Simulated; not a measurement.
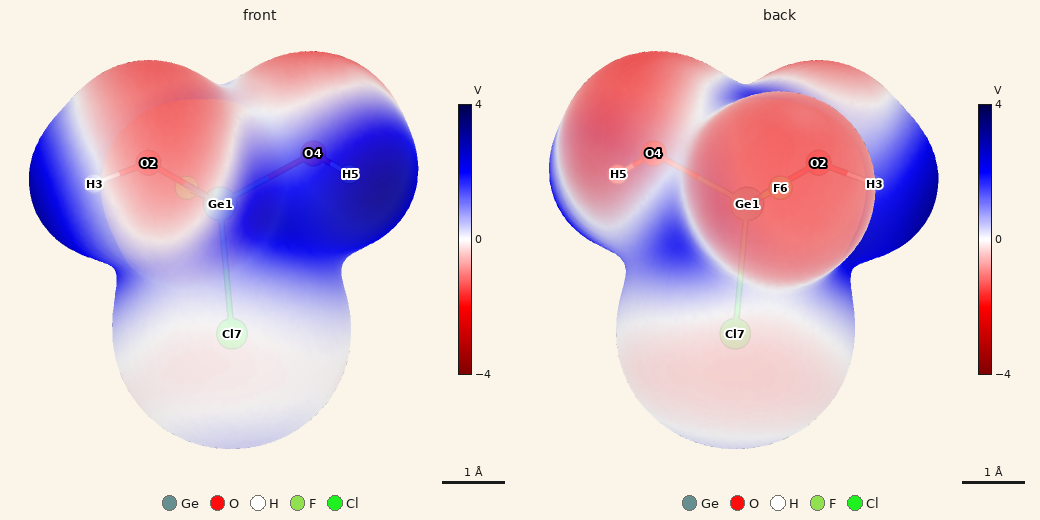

Figure. ClFGeH2O2. The electrostatic potential painted on the density surface at 0.002 e/bohr³, seen from the front and from behind; red is negative and blue positive.

All numbers below come from RKS BHLYP-D4/def2-SVP.

Input file:

```
crystal:
  periodic: [false, false, false]
  atoms:
    - { symbol: Ge, position_ang: [0.0, 0.0, 0.0] }
    - { symbol: O, position_ang: [0.0, 0.0, 1.77] }
    - { symbol: H, position_ang: [-0.9095, -0.2814, 2.1071] }
    - { symbol: O, position_ang: [1.6691, 0.0, -0.5894] }
    - { symbol: H, position_ang: [1.9855, -0.9521, -0.7061] }
    - { symbol: F, position_ang: [-0.7913, 1.3709, -0.5594] }
    - { symbol: Cl, position_ang: [-1.0456, -1.8115, -0.7393] }
basis:
  gaussian: { orbitals: def2-SVP }
hamiltonian:
  xc: { name: BHLYP }
  dispersion: d4
relax:
  f_tol: 0.02
  max_steps: 40
output:
  orbitals: {}
```

Run with:

```sh
dft run input.yaml --threads 4 --pin off --max-ram 5120MiB --backend cpu --events-out ev --progress --plain --runs-dir out
```

The fields are those of the run's last geometry, not of the input's.

Q: Which sites attract a positive test charge, and which a negative one?

A: A positive charge is drawn to the negative regions and a negative charge to the positive ones. The most negative region (about −1.3 V) lies over O4, the most positive (about +3.0 V) over H3 and H5. O4 is a likely acceptor of a hydrogen bond.

Time and hardware: the BHLYP-D4/def2-SVP relaxation behind this (7 atoms in its input) needed 14 s of wall time on 4 threads of Arm Neoverse V1, with a peak memory of 0.24 GiB. The host was shared, and the program was a development build.
